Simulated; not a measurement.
# BNH4: molecular dynamics (part 1 of 3)

System: BNH4.
Method: RKS PBE0/def2-SVP.

It belongs to a series of runs on one base structure; here: dynamics from the highest image of the converged band. Figures and captions count atoms from 1; the log counts them from 0 in places.

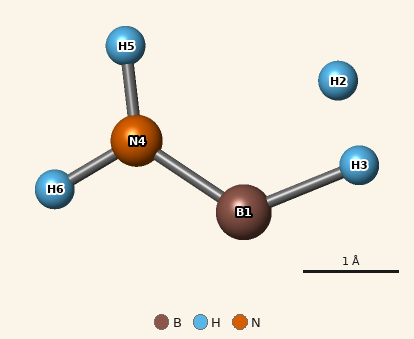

**Figure 1.** The input geometry (ball-and-stick view, seen at a tilt; atoms are numbered from 1 in the order of the input). Bond lengths as drawn: B–H 1.33 Å, B–N 1.39 Å and H–N 1.01 Å.

## Input
```yaml
crystal:
  periodic: [false, false, false]
  atoms:
    - { symbol: B, position_ang: [0.249815, 0.372422, -0.594513] }
    - { symbol: H, position_ang: [0.38961, -0.387615, 0.929859] }
    - { symbol: H, position_ang: [1.034473, 0.053388, 0.434887] }
    - { symbol: "N", position_ang: [-1.09718, 0.052159, -0.70653] }
    - { symbol: H, position_ang: [-1.707289, -0.450385, -0.075554] }
    - { symbol: H, position_ang: [-1.571331, 0.360032, -1.54805] }
basis:
  gaussian: { orbitals: def2-SVP }
hamiltonian:
  xc: pbe0
md:
  timestep: 0.5
  n_steps: 200
  ensemble: nve
  temperature: 100.0
  initial_velocities: maxwell_boltzmann
  seed: 3570
```

Run on 1 thread of Intel Xeon (Sapphire Rapids), 32 GiB of memory available, shared host.

Launched with:
```bash
dft run input.yaml --threads 1 --pin off --max-ram 2048MiB --backend cpu --events-out ev --progress --plain --runs-dir out
```

## The program's output
```
Engine: dft, x86_64-unknown-linux-gnu
Functional definition: PBE0
  parameter a = 0.25
  parameter kappa = 0.804
  parameter beta = 0.06672455060314922
  exchange = (1 - a)*pbe_x(kappa = kappa, mu = beta*pi^2/3) + a*exact_x
  correlation = pbe_c(beta = beta)
547 factors; integrals over basis functions are off by at most 3.8e-4 eV
mean field evaluation 1: about -2219.6767 eV, gradient 4.4e1 eV
mean field evaluation 2: about -2215.4059 eV, gradient 6.0e1 eV
mean field evaluation 4: about -2223.7165 eV, gradient 1.6e0 eV
mean field evaluation 8: about -2223.7233 eV, gradient 1.2e-2 eV
mean field -2223.72326044 eV, -81.7203225273 hartree, gradient 3.9e-5 eV, S^2 0.000000; 0 other end points of the search recorded, 0 dependent functions left out
the calculation of the forces begins
reference -2223.72328182 eV, -81.7203233130 hartree; 8, 8 occupied and 40, 40 virtual orbitals, 547 factors
md step     0: t =     0.00 fs  T =   100.0 K  F+E_penalty+E_count = -2223.72326044 eV  E_kin = 0.051704 eV  conserved = -2223.67155644 eV  (23 SCF iters)
these checks for a lower state are left out or cut short: starts, cluster_reference, orbital_swaps, neighbouring_geometries, increment
547 factors; integrals over basis functions are off by at most 3.9e-4 eV
mean field evaluation 16: about -2223.7221 eV, gradient 4.1e-1 eV
mean field -2223.72268138 eV, -81.7203012473 hartree, gradient 1.5e-5 eV, S^2 0.000000; 0 other end points of the search recorded, 0 dependent functions left out
the calculation of the forces begins
reference -2223.72270272 eV, -81.7203020316 hartree; 8, 8 occupied and 40, 40 virtual orbitals, 547 factors
md step     1: t =     0.50 fs  T =    98.9 K  F+E_penalty+E_count = -2223.72268138 eV  E_kin = 0.051130 eV  conserved = -2223.67155109 eV  (21 SCF iters)
[... from here on the SCF iterations and repeated set-up lines of each step are left out, up to the last step ...]
md step     2: t =     1.00 fs  T =    95.7 K  F+E_penalty+E_count = -2223.72102182 eV  E_kin = 0.049484 eV  conserved = -2223.67153777 eV  (21 SCF iters)
md step     3: t =     1.50 fs  T =    90.8 K  F+E_penalty+E_count = -2223.71848895 eV  E_kin = 0.046969 eV  conserved = -2223.67151991 eV  (21 SCF iters)
md step     4: t =     2.00 fs  T =    84.8 K  F+E_penalty+E_count = -2223.71536243 eV  E_kin = 0.043861 eV  conserved = -2223.67150165 eV  (21 SCF iters)
md step     5: t =     2.50 fs  T =    78.2 K  F+E_penalty+E_count = -2223.71193021 eV  E_kin = 0.040444 eV  conserved = -2223.67148610 eV  (21 SCF iters)
md step     6: t =     3.00 fs  T =    71.5 K  F+E_penalty+E_count = -2223.70843819 eV  E_kin = 0.036963 eV  conserved = -2223.67147486 eV  (21 SCF iters)
md step     7: t =     3.50 fs  T =    65.0 K  F+E_penalty+E_count = -2223.70506784 eV  E_kin = 0.033601 eV  conserved = -2223.67146722 eV  (21 SCF iters)
md step     8: t =     4.00 fs  T =    59.0 K  F+E_penalty+E_count = -2223.70194461 eV  E_kin = 0.030483 eV  conserved = -2223.67146160 eV  (21 SCF iters)
md step     9: t =     4.50 fs  T =    53.6 K  F+E_penalty+E_count = -2223.69916153 eV  E_kin = 0.027705 eV  conserved = -2223.67145661 eV  (21 SCF iters)
md step    10: t =     5.00 fs  T =    49.0 K  F+E_penalty+E_count = -2223.69680006 eV  E_kin = 0.025348 eV  conserved = -2223.67145196 eV  (21 SCF iters)
md step    11: t =     5.50 fs  T =    45.4 K  F+E_penalty+E_count = -2223.69493466 eV  E_kin = 0.023486 eV  conserved = -2223.67144853 eV  (22 SCF iters)
md step    12: t =     6.00 fs  T =    42.9 K  F+E_penalty+E_count = -2223.69361865 eV  E_kin = 0.022171 eV  conserved = -2223.67144795 eV  (21 SCF iters)
md step    13: t =     6.50 fs  T =    41.4 K  F+E_penalty+E_count = -2223.69285968 eV  E_kin = 0.021408 eV  conserved = -2223.67145145 eV  (21 SCF iters)
md step    14: t =     7.00 fs  T =    40.9 K  F+E_penalty+E_count = -2223.69259938 eV  E_kin = 0.021140 eV  conserved = -2223.67145927 eV  (21 SCF iters)
md step    15: t =     7.50 fs  T =    41.1 K  F+E_penalty+E_count = -2223.69271003 eV  E_kin = 0.021240 eV  conserved = -2223.67147024 eV  (21 SCF iters)
md step    16: t =     8.00 fs  T =    41.6 K  F+E_penalty+E_count = -2223.69301485 eV  E_kin = 0.021533 eV  conserved = -2223.67148172 eV  (21 SCF iters)
md step    17: t =     8.50 fs  T =    42.2 K  F+E_penalty+E_count = -2223.69332949 eV  E_kin = 0.021839 eV  conserved = -2223.67149059 eV  (21 SCF iters)
md step    18: t =     9.00 fs  T =    42.6 K  F+E_penalty+E_count = -2223.69351143 eV  E_kin = 0.022017 eV  conserved = -2223.67149432 eV  (21 SCF iters)
md step    19: t =     9.50 fs  T =    42.6 K  F+E_penalty+E_count = -2223.69350000 eV  E_kin = 0.022008 eV  conserved = -2223.67149198 eV  (21 SCF iters)
md step    20: t =    10.00 fs  T =    42.3 K  F+E_penalty+E_count = -2223.69333088 eV  E_kin = 0.021846 eV  conserved = -2223.67148483 eV  (21 SCF iters)
md step    21: t =    10.50 fs  T =    41.9 K  F+E_penalty+E_count = -2223.69311819 eV  E_kin = 0.021643 eV  conserved = -2223.67147530 eV  (22 SCF iters)
md step    22: t =    11.00 fs  T =    41.7 K  F+E_penalty+E_count = -2223.69301329 eV  E_kin = 0.021547 eV  conserved = -2223.67146656 eV  (21 SCF iters)
md step    23: t =    11.50 fs  T =    42.0 K  F+E_penalty+E_count = -2223.69315695 eV  E_kin = 0.021696 eV  conserved = -2223.67146062 eV  (21 SCF iters)
md step    24: t =    12.00 fs  T =    42.9 K  F+E_penalty+E_count = -2223.69364753 eV  E_kin = 0.022190 eV  conserved = -2223.67145772 eV  (21 SCF iters)
md step    25: t =    12.50 fs  T =    44.6 K  F+E_penalty+E_count = -2223.69453606 eV  E_kin = 0.023079 eV  conserved = -2223.67145663 eV  (21 SCF iters)
md step    26: t =    13.00 fs  T =    47.2 K  F+E_penalty+E_count = -2223.69584455 eV  E_kin = 0.024389 eV  conserved = -2223.67145571 eV  (21 SCF iters)
md step    27: t =    13.50 fs  T =    50.6 K  F+E_penalty+E_count = -2223.69759126 eV  E_kin = 0.026137 eV  conserved = -2223.67145396 eV  (21 SCF iters)
md step    28: t =    14.00 fs  T =    54.8 K  F+E_penalty+E_count = -2223.69980524 eV  E_kin = 0.028353 eV  conserved = -2223.67145178 eV  (21 SCF iters)
md step    29: t =    14.50 fs  T =    60.1 K  F+E_penalty+E_count = -2223.70252020 eV  E_kin = 0.031069 eV  conserved = -2223.67145084 eV  (21 SCF iters)
md step    30: t =    15.00 fs  T =    66.3 K  F+E_penalty+E_count = -2223.70575108 eV  E_kin = 0.034298 eV  conserved = -2223.67145301 eV  (21 SCF iters)
md step    31: t =    15.50 fs  T =    73.5 K  F+E_penalty+E_count = -2223.70946658 eV  E_kin = 0.038008 eV  conserved = -2223.67145895 eV  (21 SCF iters)
md step    32: t =    16.00 fs  T =    81.4 K  F+E_penalty+E_count = -2223.71357492 eV  E_kin = 0.042107 eV  conserved = -2223.67146836 eV  (21 SCF iters)
md step    33: t =    16.50 fs  T =    89.8 K  F+E_penalty+E_count = -2223.71793074 eV  E_kin = 0.046452 eV  conserved = -2223.67147920 eV  (21 SCF iters)
md step    34: t =    17.00 fs  T =    98.4 K  F+E_penalty+E_count = -2223.72236712 eV  E_kin = 0.050879 eV  conserved = -2223.67148843 eV  (21 SCF iters)
md step    35: t =    17.50 fs  T =   106.9 K  F+E_penalty+E_count = -2223.72674321 eV  E_kin = 0.055250 eV  conserved = -2223.67149303 eV  (21 SCF iters)
md step    36: t =    18.00 fs  T =   115.1 K  F+E_penalty+E_count = -2223.73099126 eV  E_kin = 0.059500 eV  conserved = -2223.67149120 eV  (21 SCF iters)
md step    37: t =    18.50 fs  T =   123.1 K  F+E_penalty+E_count = -2223.73514420 eV  E_kin = 0.063661 eV  conserved = -2223.67148328 eV  (21 SCF iters)
md step    38: t =    19.00 fs  T =   131.2 K  F+E_penalty+E_count = -2223.73932971 eV  E_kin = 0.067858 eV  conserved = -2223.67147193 eV  (20 SCF iters)
md step    39: t =    19.50 fs  T =   139.8 K  F+E_penalty+E_count = -2223.74372778 eV  E_kin = 0.072266 eV  conserved = -2223.67146139 eV  (20 SCF iters)
md step    40: t =    20.00 fs  T =   149.0 K  F+E_penalty+E_count = -2223.74850455 eV  E_kin = 0.077049 eV  conserved = -2223.67145589 eV  (20 SCF iters)
md step    41: t =    20.50 fs  T =   159.2 K  F+E_penalty+E_count = -2223.75374683 eV  E_kin = 0.082289 eV  conserved = -2223.67145793 eV  (21 SCF iters)
md step    42: t =    21.00 fs  T =   170.1 K  F+E_penalty+E_count = -2223.75942423 eV  E_kin = 0.087957 eV  conserved = -2223.67146715 eV  (21 SCF iters)
md step    43: t =    21.50 fs  T =   181.6 K  F+E_penalty+E_count = -2223.76539563 eV  E_kin = 0.093915 eV  conserved = -2223.67148044 eV  (22 SCF iters)
md step    44: t =    22.00 fs  T =   193.3 K  F+E_penalty+E_count = -2223.77145920 eV  E_kin = 0.099966 eV  conserved = -2223.67149303 eV  (24 SCF iters)
md step    45: t =    22.50 fs  T =   204.9 K  F+E_penalty+E_count = -2223.77742770 eV  E_kin = 0.105928 eV  conserved = -2223.67150020 eV  (23 SCF iters)
md step    46: t =    23.00 fs  T =   216.0 K  F+E_penalty+E_count = -2223.78320251 eV  E_kin = 0.111704 eV  conserved = -2223.67149898 eV  (23 SCF iters)
md step    47: t =    23.50 fs  T =   226.9 K  F+E_penalty+E_count = -2223.78881929 eV  E_kin = 0.117330 eV  conserved = -2223.67148923 eV  (24 SCF iters)
md step    48: t =    24.00 fs  T =   237.8 K  F+E_penalty+E_count = -2223.79444771 eV  E_kin = 0.122974 eV  conserved = -2223.67147421 eV  (23 SCF iters)
md step    49: t =    24.50 fs  T =   249.3 K  F+E_penalty+E_count = -2223.80033858 eV  E_kin = 0.128879 eV  conserved = -2223.67145951 eV  (23 SCF iters)
md step    50: t =    25.00 fs  T =   261.6 K  F+E_penalty+E_count = -2223.80673191 eV  E_kin = 0.135280 eV  conserved = -2223.67145169 eV  (23 SCF iters)
md step    51: t =    25.50 fs  T =   275.2 K  F+E_penalty+E_count = -2223.81375519 eV  E_kin = 0.142300 eV  conserved = -2223.67145507 eV  (23 SCF iters)
md step    52: t =    26.00 fs  T =   289.9 K  F+E_penalty+E_count = -2223.82135728 eV  E_kin = 0.149888 eV  conserved = -2223.67146935 eV  (23 SCF iters)
md step    53: t =    26.50 fs  T =   305.2 K  F+E_penalty+E_count = -2223.82931469 eV  E_kin = 0.157826 eV  conserved = -2223.67148899 eV  (25 SCF iters)
md step    54: t =    27.00 fs  T =   320.7 K  F+E_penalty+E_count = -2223.83731756 eV  E_kin = 0.165812 eV  conserved = -2223.67150571 eV  (25 SCF iters)
md step    55: t =    27.50 fs  T =   335.7 K  F+E_penalty+E_count = -2223.84509990 eV  E_kin = 0.173588 eV  conserved = -2223.67151198 eV  (24 SCF iters)
md step    56: t =    28.00 fs  T =   350.2 K  F+E_penalty+E_count = -2223.85255471 eV  E_kin = 0.181050 eV  conserved = -2223.67150509 eV  (24 SCF iters)
md step    57: t =    28.50 fs  T =   364.2 K  F+E_penalty+E_count = -2223.85977731 eV  E_kin = 0.188289 eV  conserved = -2223.67148818 eV  (24 SCF iters)
md step    58: t =    29.00 fs  T =   378.2 K  F+E_penalty+E_count = -2223.86701808 eV  E_kin = 0.195549 eV  conserved = -2223.67146876 eV  (25 SCF iters)
md step    59: t =    29.50 fs  T =   392.8 K  F+E_penalty+E_count = -2223.87456717 eV  E_kin = 0.203112 eV  conserved = -2223.67145541 eV  (24 SCF iters)
md step    60: t =    30.00 fs  T =   408.4 K  F+E_penalty+E_count = -2223.88262232 eV  E_kin = 0.211168 eV  conserved = -2223.67145425 eV  (24 SCF iters)
md step    61: t =    30.50 fs  T =   425.0 K  F+E_penalty+E_count = -2223.89119506 eV  E_kin = 0.219729 eV  conserved = -2223.67146650 eV  (24 SCF iters)
md step    62: t =    31.00 fs  T =   442.1 K  F+E_penalty+E_count = -2223.90009410 eV  E_kin = 0.228607 eV  conserved = -2223.67148758 eV  (23 SCF iters)
md step    63: t =    31.50 fs  T =   459.3 K  F+E_penalty+E_count = -2223.90899764 eV  E_kin = 0.237489 eV  conserved = -2223.67150865 eV  (24 SCF iters)
md step    64: t =    32.00 fs  T =   475.9 K  F+E_penalty+E_count = -2223.91759297 eV  E_kin = 0.246073 eV  conserved = -2223.67151959 eV  (24 SCF iters)
md step    65: t =    32.50 fs  T =   491.7 K  F+E_penalty+E_count = -2223.92573135 eV  E_kin = 0.254217 eV  conserved = -2223.67151391 eV  (24 SCF iters)
md step    66: t =    33.00 fs  T =   506.8 K  F+E_penalty+E_count = -2223.93352174 eV  E_kin = 0.262028 eV  conserved = -2223.67149345 eV  (24 SCF iters)
md step    67: t =    33.50 fs  T =   521.9 K  F+E_penalty+E_count = -2223.94129451 eV  E_kin = 0.269825 eV  conserved = -2223.67146954 eV  (24 SCF iters)
md step    68: t =    34.00 fs  T =   537.6 K  F+E_penalty+E_count = -2223.94942269 eV  E_kin = 0.277965 eV  conserved = -2223.67145781 eV  (24 SCF iters)
md step    69: t =    34.50 fs  T =   554.3 K  F+E_penalty+E_count = -2223.95808293 eV  E_kin = 0.286614 eV  conserved = -2223.67146847 eV  (24 SCF iters)
md step    70: t =    35.00 fs  T =   571.7 K  F+E_penalty+E_count = -2223.96710353 eV  E_kin = 0.295605 eV  conserved = -2223.67149853 eV  (24 SCF iters)
md step    71: t =    35.50 fs  T =   588.9 K  F+E_penalty+E_count = -2223.97601319 eV  E_kin = 0.304480 eV  conserved = -2223.67153281 eV  (24 SCF iters)
md step    72: t =    36.00 fs  T =   604.8 K  F+E_penalty+E_count = -2223.98427431 eV  E_kin = 0.312721 eV  conserved = -2223.67155341 eV  (24 SCF iters)
md step    73: t =    36.50 fs  T =   618.9 K  F+E_penalty+E_count = -2223.99155830 eV  E_kin = 0.320008 eV  conserved = -2223.67155058 eV  (24 SCF iters)
md step    74: t =    37.00 fs  T =   631.2 K  F+E_penalty+E_count = -2223.99789805 eV  E_kin = 0.326370 eV  conserved = -2223.67152762 eV  (24 SCF iters)
md step    75: t =    37.50 fs  T =   642.4 K  F+E_penalty+E_count = -2224.00363956 eV  E_kin = 0.332142 eV  conserved = -2223.67149792 eV  (24 SCF iters)
md step    76: t =    38.00 fs  T =   653.2 K  F+E_penalty+E_count = -2224.00923410 eV  E_kin = 0.337756 eV  conserved = -2223.67147777 eV  (24 SCF iters)
md step    77: t =    38.50 fs  T =   664.4 K  F+E_penalty+E_count = -2224.01498631 eV  E_kin = 0.343508 eV  conserved = -2223.67147801 eV  (24 SCF iters)
md step    78: t =    39.00 fs  T =   675.7 K  F+E_penalty+E_count = -2224.02088591 eV  E_kin = 0.349387 eV  conserved = -2223.67149897 eV  (24 SCF iters)
md step    79: t =    39.50 fs  T =   686.7 K  F+E_penalty+E_count = -2224.02660496 eV  E_kin = 0.355075 eV  conserved = -2223.67152957 eV  (24 SCF iters)
md step    80: t =    40.00 fs  T =   696.5 K  F+E_penalty+E_count = -2224.03167067 eV  E_kin = 0.360118 eV  conserved = -2223.67155235 eV  (24 SCF iters)
md step    81: t =    40.50 fs  T =   704.4 K  F+E_penalty+E_count = -2224.03573665 eV  E_kin = 0.364184 eV  conserved = -2223.67155231 eV  (24 SCF iters)
md step    82: t =    41.00 fs  T =   710.4 K  F+E_penalty+E_count = -2224.03880990 eV  E_kin = 0.367283 eV  conserved = -2223.67152688 eV  (22 SCF iters)
md step    83: t =    41.50 fs  T =   715.2 K  F+E_penalty+E_count = -2224.04128550 eV  E_kin = 0.369796 eV  conserved = -2223.67148949 eV  (24 SCF iters)
md step    84: t =    42.00 fs  T =   720.0 K  F+E_penalty+E_count = -2224.04373789 eV  E_kin = 0.372275 eV  conserved = -2223.67146247 eV  (24 SCF iters)
md step    85: t =    42.50 fs  T =   725.5 K  F+E_penalty+E_count = -2224.04658194 eV  E_kin = 0.375120 eV  conserved = -2223.67146176 eV  (24 SCF iters)
md step    86: t =    43.00 fs  T =   731.8 K  F+E_penalty+E_count = -2224.04983239 eV  E_kin = 0.378347 eV  conserved = -2223.67148545 eV  (24 SCF iters)
md step    87: t =    43.50 fs  T =   738.1 K  F+E_penalty+E_count = -2224.05313315 eV  E_kin = 0.381618 eV  conserved = -2223.67151546 eV  (24 SCF iters)
md step    88: t =    44.00 fs  T =   743.7 K  F+E_penalty+E_count = -2224.05602836 eV  E_kin = 0.384497 eV  conserved = -2223.67153144 eV  (24 SCF iters)
md step    89: t =    44.50 fs  T =   748.0 K  F+E_penalty+E_count = -2224.05827261 eV  E_kin = 0.386749 eV  conserved = -2223.67152404 eV  (24 SCF iters)
md step    90: t =    45.00 fs  T =   751.3 K  F+E_penalty+E_count = -2224.05997661 eV  E_kin = 0.388478 eV  conserved = -2223.67149905 eV  (24 SCF iters)
md step    91: t =    45.50 fs  T =   754.4 K  F+E_penalty+E_count = -2224.06152111 eV  E_kin = 0.390049 eV  conserved = -2223.67147196 eV  (24 SCF iters)
md step    92: t =    46.00 fs  T =   757.9 K  F+E_penalty+E_count = -2224.06331856 eV  E_kin = 0.391860 eV  conserved = -2223.67145850 eV  (24 SCF iters)
md step    93: t =    46.50 fs  T =   762.2 K  F+E_penalty+E_count = -2224.06556832 eV  E_kin = 0.394102 eV  conserved = -2223.67146666 eV  (24 SCF iters)
md step    94: t =    47.00 fs  T =   767.1 K  F+E_penalty+E_count = -2224.06813287 eV  E_kin = 0.396640 eV  conserved = -2223.67149280 eV  (24 SCF iters)
md step    95: t =    47.50 fs  T =   771.8 K  F+E_penalty+E_count = -2224.07059760 eV  E_kin = 0.399075 eV  conserved = -2223.67152291 eV  (24 SCF iters)
md step    96: t =    48.00 fs  T =   775.5 K  F+E_penalty+E_count = -2224.07249047 eV  E_kin = 0.400951 eV  conserved = -2223.67153965 eV  (24 SCF iters)
md step    97: t =    48.50 fs  T =   777.5 K  F+E_penalty+E_count = -2224.07355050 eV  E_kin = 0.402018 eV  conserved = -2223.67153267 eV  (24 SCF iters)
md step    98: t =    49.00 fs  T =   778.2 K  F+E_penalty+E_count = -2224.07388329 eV  E_kin = 0.402376 eV  conserved = -2223.67150687 eV  (24 SCF iters)
md step    99: t =    49.50 fs  T =   778.3 K  F+E_penalty+E_count = -2224.07388168 eV  E_kin = 0.402401 eV  conserved = -2223.67148087 eV  (20 SCF iters)
md step   100: t =    50.00 fs  T =   778.4 K  F+E_penalty+E_count = -2224.07394076 eV  E_kin = 0.402466 eV  conserved = -2223.67147449 eV  (20 SCF iters)
md step   101: t =    50.50 fs  T =   778.8 K  F+E_penalty+E_count = -2224.07416287 eV  E_kin = 0.402670 eV  conserved = -2223.67149247 eV  (22 SCF iters)
md step   102: t =    51.00 fs  T =   779.0 K  F+E_penalty+E_count = -2224.07428432 eV  E_kin = 0.402763 eV  conserved = -2223.67152118 eV  (20 SCF iters)
md step   103: t =    51.50 fs  T =   778.2 K  F+E_penalty+E_count = -2224.07387953 eV  E_kin = 0.402340 eV  conserved = -2223.67153917 eV  (20 SCF iters)
md step   104: t =    52.00 fs  T =   775.9 K  F+E_penalty+E_count = -2224.07268106 eV  E_kin = 0.401147 eV  conserved = -2223.67153377 eV  (20 SCF iters)
md step   105: t =    52.50 fs  T =   772.2 K  F+E_penalty+E_count = -2224.07077494 eV  E_kin = 0.399267 eV  conserved = -2223.67150834 eV  (20 SCF iters)
md step   106: t =    53.00 fs  T =   768.0 K  F+E_penalty+E_count = -2224.06855302 eV  E_kin = 0.397075 eV  conserved = -2223.67147816 eV  (20 SCF iters)
md step   107: t =    53.50 fs  T =   764.0 K  F+E_penalty+E_count = -2224.06647913 eV  E_kin = 0.395019 eV  conserved = -2223.67146018 eV  (20 SCF iters)
```

Run time: the PBE0/def2-SVP dynamics run behind this (6 atoms in its input) took 1.8 min (wall time) on one thread of Intel Xeon Platinum 8488C (Sapphire Rapids). The machine was shared, so the time is rough. The program was a development build.
